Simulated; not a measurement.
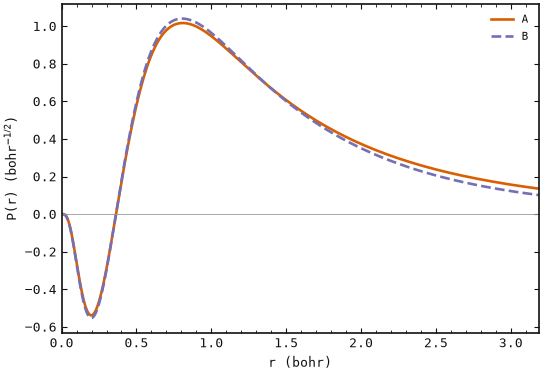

The mendelevium ion Md⁺ was computed in two configurations: [Rn] 5f13 7p1 (high spin); [Rn] 5f14. Method: scalar-relativistic Kohn-Sham, SCAN, spin-polarised, spherical densities, finite nucleus; computed with the in-house radial solver.

The plot shows P(r) = r R(r) of the 5f down orbital in both runs (large components where relativistic).

### Assign A and B.

A is [Rn] 5f14 (⟨r⟩ = 1.14 bohr, eigenvalue −6.97 eV); B is [Rn] 5f13 7p1 (high spin) (⟨r⟩ = 1.08 bohr, eigenvalue −14.0 eV). The orbital is smaller where the other electrons screen the nucleus less.

Of two timed runs behind this, the shorter needed 0.31 s of wall time and the longer 0.32 s, on one thread (processor not recorded).
